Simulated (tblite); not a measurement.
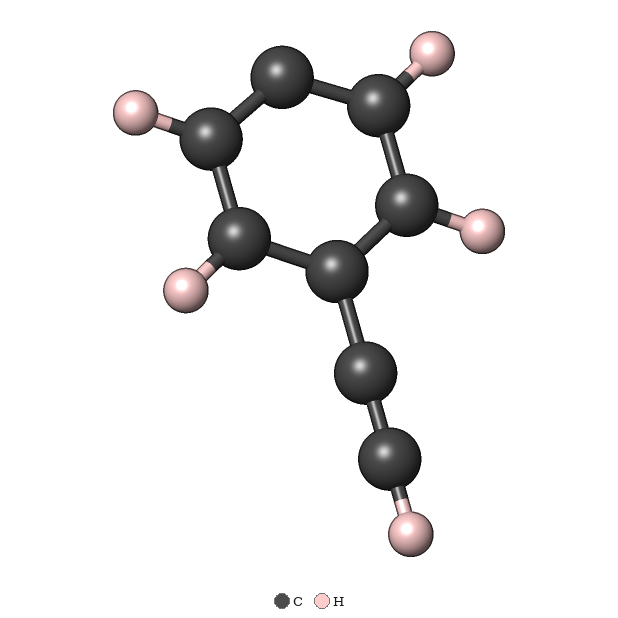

Simulated data, not a measurement (program: tblite).

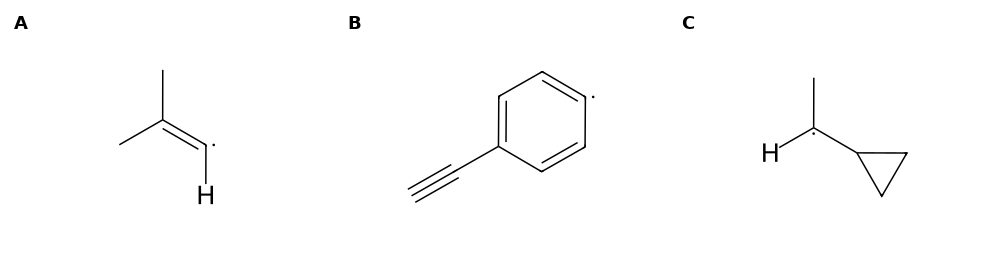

The first picture shows one of the molecules drawn in the second. Which?

B, `C#Cc1cc[c]cc1`.

Run times: 3 timed runs behind this (inputs of 11 to 14 atoms) took 0.15 to 0.35 s of wall time each, on one thread of Arm Neoverse V1. The hosts were shared with other jobs.
